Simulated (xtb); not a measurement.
# Run report: C₂H₆AlN (charge +1), energy and gradient calculation

The run: energy and gradient calculation of C₂H₆AlN (Al(CNMe)H3), charge +1, multiplicity 2. Method and program: GFN2-xTB (xtb 6.7.1).

The geometry is that of the parent species in another charge or spin state. The geometry comes from this level: GFN2-xTB.

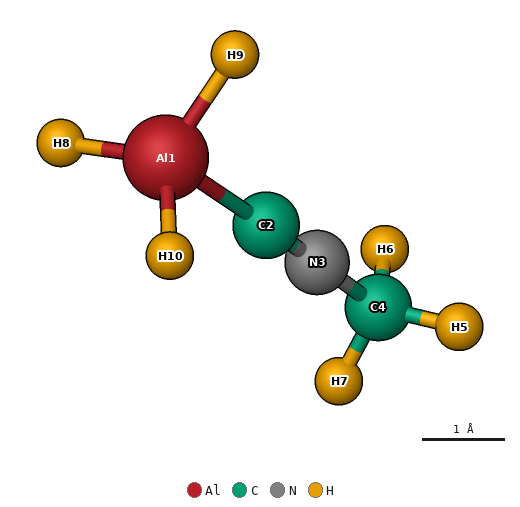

The structure as given in the input (ball-and-stick view, seen at an oblique angle; atoms are numbered from 1 in the order of the input). Sticks mark near contacts.

## Summary

| quantity | value |
| --- | --- |
| outcome | converged |
| electrons treated | 21 |
| total energy | −10.796244 hartree |
| dispersion energy | −0.003298 hartree |
| basis functions | 28 |
| largest force | 1.228 eV/Å |
| hardware | 1 thread of Intel Xeon (Granite Rapids), 120 GiB of memory available, shared host |
| peak memory | 0.067 GiB |

## The input (mol.xyz)
```
10
C2H6AlN
Al    -0.00291     0.00667    -2.45827
C     -0.04396     0.01610    -0.31893
N     -0.02050     0.00651     0.83409
C      0.00676    -0.00742     2.22270
H     -1.01599    -0.02056     2.60280
H      0.52016     0.88589     2.58148
H      0.53694    -0.89807     2.56259
H      1.55833     0.00578    -2.62387
H     -0.76993     1.34787    -2.71517
H     -0.76891    -1.34279    -2.68742
```

Launched with:
```bash
xtb mol.xyz --json --gfn 2 --grad --chrg 1 --uhf 1 > mol.out 2> xtb.err
```

## The program's output
```
* xtb version 6.7.1
   ID    Z sym.   atoms
    1   13 Al     1
    2    6 C      2, 4
    3    7 N      3
    4    1 H      5-10

           -------------------------------------------------
          |                Calculation Setup                |
           -------------------------------------------------

          program call               : xtb mol.xyz --json --gfn 2 --grad --chrg 1 --uhf 1
          coordinate file            : mol.xyz
          omp threads                :                     1

           -------------------------------------------------
          |                 G F N 2 - x T B                 |
           -------------------------------------------------

      * Hamiltonian:
        H0-scaling (s, p, d)           1.850000    2.230000    2.230000
        zeta-weighting                 0.500000
      * Dispersion:
        s8                             2.700000
        a1                             0.520000
        a2                             5.000000
        s9                             5.000000
      * Repulsion:
        kExp                           1.500000    1.000000
        rExp                           1.000000
      * Coulomb:
        alpha                          2.000000
        third order                    shell-resolved
        anisotropic                    true
        a3                             3.000000
        a5                             4.000000
        cn-shift                       1.200000
        cn-exp                         4.000000
        max-rad                        5.000000

          ...................................................
          :                      SETUP                      :
          :.................................................:
          :  # basis functions                  28          :
          :  # atomic orbitals                  27          :
          :  # shells                           15          :
          :  # electrons                        21          :
          :  max. iterations                   250          :
          :  Hamiltonian                  GFN2-xTB          :
          :  restarted?                      false          :
          :  GBSA solvation                  false          :
          :  PC potential                    false          :
          :  electronic temp.          300.0000000     K    :
          :  accuracy                    1.0000000          :
          :  -> integral cutoff          0.2500000E+02      :
          :  -> integral neglect         0.1000000E-07      :
          :  -> SCF convergence          0.1000000E-05 Eh   :
          :  -> wf. convergence          0.1000000E-03 e    :
          :  Broyden damping             0.4000000          :
          :  net charge                          1          :
          :  unpaired electrons                  1          :
          ...................................................

 iter      E             dE          RMSdq      gap      omega  full diag
   1    -10.6332734 -0.106333E+02  0.974E+00    5.55       0.0  T
   2    -10.8886835 -0.255410E+00  0.969E+00    2.39       1.0  T
   3    -10.9633036 -0.746201E-01  0.715E+00    2.73       1.0  T
   4    -10.9402974  0.230062E-01  0.555E+00    3.18       1.0  T
   5    -10.9555272 -0.152298E-01  0.427E+00    3.88       1.0  T
   6    -10.9593930 -0.386580E-02  0.384E+00    3.91       1.0  T
   7    -10.9665584 -0.716544E-02  0.309E+00    3.87       1.0  T
   8    -10.9800762 -0.135177E-01  0.655E-01    3.87       1.0  T
   9    -10.9767194  0.335677E-02  0.175E+00    3.86       1.0  T
  10    -10.9801622 -0.344279E-02  0.555E-01    3.87       1.0  T
  11    -10.9806484 -0.486252E-03  0.263E-01    3.88       1.0  T
  12    -10.9806985 -0.500938E-04  0.185E-01    3.87       1.0  T
  13    -10.9807381 -0.395582E-04  0.385E-02    3.88       1.0  T
  14    -10.9807397 -0.166396E-05  0.110E-02    3.88       2.9  T
  15    -10.9807399 -0.164850E-06  0.292E-03    3.88      10.8  T
  16    -10.9807399  0.135093E-07  0.445E-03    3.88       7.1  T
  17    -10.9807399 -0.175015E-07  0.214E-03    3.88      14.7  T
  18    -10.9807399 -0.510502E-08  0.387E-04    3.88      81.7  T
  19    -10.9807399 -0.960654E-10  0.238E-04    3.88     133.1  T

   *** convergence criteria satisfied after 19 iterations ***

         #    Occupation            Energy/Eh            Energy/eV
      -------------------------------------------------------------
         1        2.0000           -0.8784179             -23.9030
       ...           ...                  ...                  ...
         5        2.0000           -0.7437650             -20.2389
         6        2.0000           -0.7190806             -19.5672
         7        2.0000           -0.6528201             -17.7641
         8        2.0000           -0.6527628             -17.7626
         9        2.0000           -0.6504132             -17.6986
        10        1.5015           -0.6025244             -16.3955
        11        1.4985           -0.6025128             -16.3952 (HOMO)
        12                         -0.4599863             -12.5169 (LUMO)
        13                         -0.4597572             -12.5106
        14                         -0.4073774             -11.0853
        15                         -0.3785735             -10.3015
        16                         -0.3777606             -10.2794
       ...                                ...                  ...
        27                          0.8928199              24.2949
      -------------------------------------------------------------
                  HL-Gap            0.1425265 Eh            3.8783 eV
             Fermi-level           -0.5668841 Eh          -15.4257 eV

 SCC (total)                   0 d,  0 h,  0 min,  0.005 sec
 SCC setup                      ...        0 min,  0.000 sec (  1.415%)
 Dispersion                     ...        0 min,  0.000 sec (  0.792%)
 classical contributions        ...        0 min,  0.000 sec (  0.276%)
 integral evaluation            ...        0 min,  0.001 sec ( 12.046%)
 iterations                     ...        0 min,  0.003 sec ( 58.066%)
 molecular gradient             ...        0 min,  0.001 sec ( 24.577%)
 printout                       ...        0 min,  0.000 sec (  2.649%)

         :::::::::::::::::::::::::::::::::::::::::::::::::::::
         ::                     SUMMARY                     ::
         :::::::::::::::::::::::::::::::::::::::::::::::::::::
         :: total energy             -10.796244492088 Eh    ::
         :: gradient norm              0.030340499203 Eh/a0 ::
         :: HOMO-LUMO gap              3.878344028636 eV    ::
         ::.................................................::
         :: SCC energy               -10.980740304866 Eh    ::
         :: -> isotropic ES            0.109562571698 Eh    ::
         :: -> anisotropic ES         -0.012953209212 Eh    ::
         :: -> anisotropic XC          0.019737015530 Eh    ::
         :: -> dispersion             -0.003298194129 Eh    ::
         :: repulsion energy           0.184495812778 Eh    ::
         :: add. restraining           0.000000000000 Eh    ::
         :: total charge               1.000000000000 e     ::
         :::::::::::::::::::::::::::::::::::::::::::::::::::::

           -------------------------------------------------
          |                Property Printout                |
           -------------------------------------------------

    * Orbital Energies and Occupations

         #    Occupation            Energy/Eh            Energy/eV
      -------------------------------------------------------------
         1        2.0000           -0.8784179             -23.9030
         2        2.0000           -0.8372466             -22.7826
         3        2.0000           -0.7475633             -20.3422
         4        2.0000           -0.7437919             -20.2396
         5        2.0000           -0.7437650             -20.2389
         6        2.0000           -0.7190806             -19.5672
         7        2.0000           -0.6528201             -17.7641
         8        2.0000           -0.6527628             -17.7626
         9        2.0000           -0.6504132             -17.6986
        10        1.5015           -0.6025244             -16.3955
        11        1.4985           -0.6025128             -16.3952 (HOMO)
        12                         -0.4599863             -12.5169 (LUMO)
        13                         -0.4597572             -12.5106
        14                         -0.4073774             -11.0853
        15                         -0.3785735             -10.3015
        16                         -0.3777606             -10.2794
        17                         -0.2641728              -7.1885
        18                         -0.2638161              -7.1788
        19                         -0.1814127              -4.9365
        20                         -0.0312114              -0.8493
        21                         -0.0251202              -0.6836
        22                          0.0414537               1.1280
       ...                                ...                  ...
        27                          0.8928199              24.2949
      -------------------------------------------------------------
                  HL-Gap            0.1425265 Eh            3.8783 eV
             Fermi-level           -0.5668841 Eh          -15.4257 eV

     #   Z          covCN         q      C6AA      α(0)
     1  13 Al       3.427     0.419    92.266    19.574
     2   6 C        1.710    -0.036    32.375     9.212
     3   7 N        1.820     0.124    19.748     6.585
     4   6 C        3.685    -0.076    22.158     6.739
     5   1 H        0.924     0.144     1.432     1.872
     6   1 H        0.924     0.144     1.433     1.872
     7   1 H        0.924     0.144     1.434     1.872
     8   1 H        0.876     0.044     2.403     2.427
     9   1 H        0.877     0.047     2.368     2.409
    10   1 H        0.876     0.046     2.378     2.414

 Mol. C6AA /au·bohr⁶  :       1043.215571
 Mol. C8AA /au·bohr⁸  :      38702.219089
 Mol. α(0) /au        :         54.975387

Wiberg/Mayer (AO) data.
largest (>0.10) Wiberg bond orders for each atom

 ---------------------------------------------------------------------------
     #   Z sym  total        # sym  WBO       # sym  WBO       # sym  WBO
 ---------------------------------------------------------------------------
     1  13 Al   2.765 --     9 H    0.687    10 H    0.686     8 H    0.684
                             2 C    0.634
     2   6 C    3.538 --     3 N    2.658     1 Al   0.634
     3   7 N    3.765 --     2 C    2.658     4 C    1.054
     4   6 C    3.928 --     3 N    1.054     6 H    0.925     7 H    0.925
                             5 H    0.924
     5   1 H    0.979 --     4 C    0.924
     6   1 H    0.979 --     4 C    0.925
     7   1 H    0.979 --     4 C    0.925
     8   1 H    0.726 --     1 Al   0.684
     9   1 H    0.729 --     1 Al   0.687
    10   1 H    0.727 --     1 Al   0.686
 ---------------------------------------------------------------------------

Topologies differ in total number of bonds
Writing topology from bond orders to xtbtopo.mol

molecular dipole:
                 x           y           z       tot (Debye)
 q only:        0.001       0.001      -0.634
   full:        0.004      -0.000      -0.646       1.641
molecular quadrupole (traceless):
                xx          xy          yy          xz          yz          zz
 q only:      -10.213      -0.004     -10.181       0.119      -0.108      20.394
  q+dip:      -10.715      -0.004     -10.671       0.125      -0.112      21.386
   full:      -11.142      -0.005     -11.124      -0.033      -0.054      22.265

           -------------------------------------------------
          | TOTAL ENERGY              -10.796244492088 Eh   |
          | GRADIENT NORM               0.030340499203 Eh/α |
          | HOMO-LUMO GAP               3.878344028636 eV   |
           -------------------------------------------------

------------------------------------------------------------------------
------------------------------------------------------------------------
 total:
 *  cpu-time:     0 d,  0 h,  0 min,  0.012 sec
 * ratio c/w:     0.999 speedup
 SCF:
 *  cpu-time:     0 d,  0 h,  0 min,  0.005 sec
 * ratio c/w:     1.000 speedup
```

## Standard error
```
normal termination of xtb
```

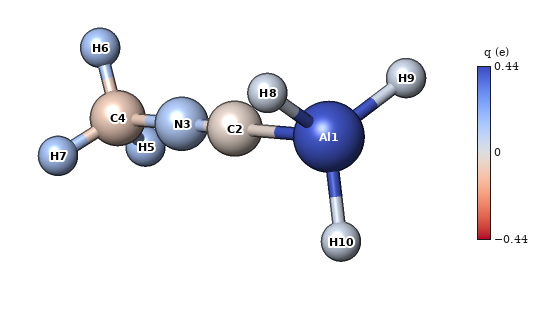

Mulliken charges, as the colour of each atom (ball-and-stick view, seen at a tilt; atoms are numbered from 1 in the order of the input). By element: Al +0.42, C −0.08 to −0.04, N +0.12 and H +0.04 to +0.14 e.
